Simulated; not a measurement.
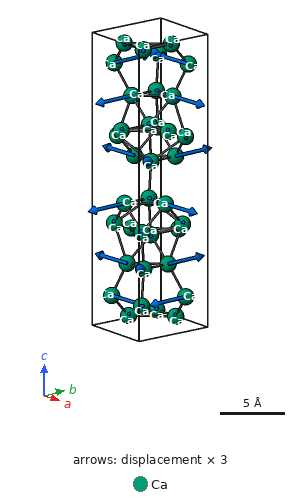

A relaxation of crystalline Ca (built on the alpha-boron_166 type) (coarse preliminary run). The starting structure is drawn; blue arrows show the displacements (the part carried along by the change of the cell is left out), magnified 3 times.

A ball-and-stick model of the conventional cell (3 times the calculation's cell), seen slightly off an axis. Lengths and directions refer to the drawn axes.

Case: alpha-boron type (R-3m, No. 166).

These are results of DFT r2SCAN, scalar-relativistic, plane waves, PAW, not measurements. Settings: plane-wave cutoff 500 eV; k-point mesh 3 × 3 × 3; occupations gaussian; smearing width 0.1 eV; no spin polarisation; cell and atoms relaxed; force threshold 0.04 eV/Å; at most 70 steps.

> What did the optimiser do to the structure, and how much energy did it gain?

The energy falls by 6.611 eV per cell of the calculation in 10 accepted moves (12 points after the start). The largest force component goes from 1.5 to 0.0078 eV/Å. The pressure goes from 6.03 to 0.03 GPa. The line search rejected the trial step at point 10 of the run. At 1 point the geometry stayed and the basis and grid were re-selected for the new cell (energy shift of 27.5 meV per cell of the calculation at most each time). The largest moves relative to the cell, 1.07 Å, are those of Ca atoms. The volume changes by +25.6 %, with a = b 9.085 → 9.008 Å (−0.8 %), c 23.241 → 29.702 Å (+27.8 %). Some distances before and after: Ca–Ca 5.846 → 3.963 Å, Ca–Ca 3.240 → 5.046 Å, Ca–Ca 3.087 → 3.827 Å, Ca–Ca 3.326 → 3.900 Å. Bonds break: Ca–Ca (3.24 → 5.05 Å). Bond angles that change, for instance: Ca–Ca–Ca 129.2° → 173.6°, Ca–Ca–Ca 107.0° → 92.0°, Ca–Ca–Ca 124.0° → 121.8°. The space group stays R-3m (No. 166). The run took roughly 10 core-minutes on a shared host.
